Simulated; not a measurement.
# Zn/BN/Cu, plane by plane

A film of BN between Zn and Cu, with empty space beyond the electrodes. The picture shows the structure after relaxing the atoms with PBE.

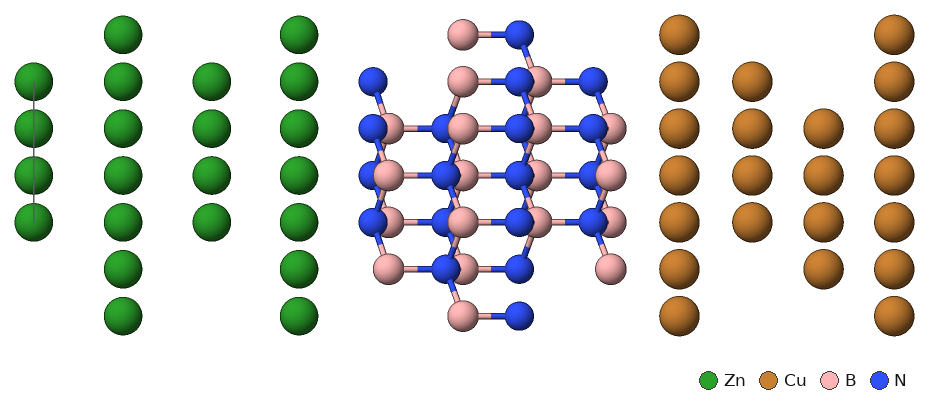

BN has the zinc-blende structure here. Left to right the picture shows four planes of Zn, eight planes that each hold B or N, and four planes of Cu. From its first to its last plane the BN film measures 6.75 Å. Next to it the electrodes' nearest planes stand 2.10 Å away on the left and 1.95 Å on the right. To share one net in the plane, the materials are stretched (+) or compressed (−) along the interface: BN by +3.6 % and Cu by +3.6 %.

| plane | atoms | distance to the next (Å) |
| --- | --- | --- |
| 1 | 1 Zn | 2.53 |
| 2 | 1 Zn | 2.52 |
| 3 | 1 Zn | 2.48 |
| 4 | 1 Zn | 2.10 |
| 5 | 1 N | 0.44 |
| 6 | 1 B | 1.62 |
| 7 | 1 N | 0.49 |
| 8 | 1 B | 1.60 |
| 9 | 1 N | 0.49 |
| 10 | 1 B | 1.60 |
| 11 | 1 N | 0.50 |
| 12 | 1 B | 1.95 |
| 13 | 1 Cu | 2.07 |
| 14 | 1 Cu | 2.02 |
| 15 | 1 Cu | 2.01 |
| 16 | 1 Cu |  |

Measured cost: 2 min on 4 threads of Arm Neoverse V1, shared host (relaxation of atoms, PBE, ZnCuBN, 16 atoms, k-mesh 12×12×1, cutoff 420 eV).
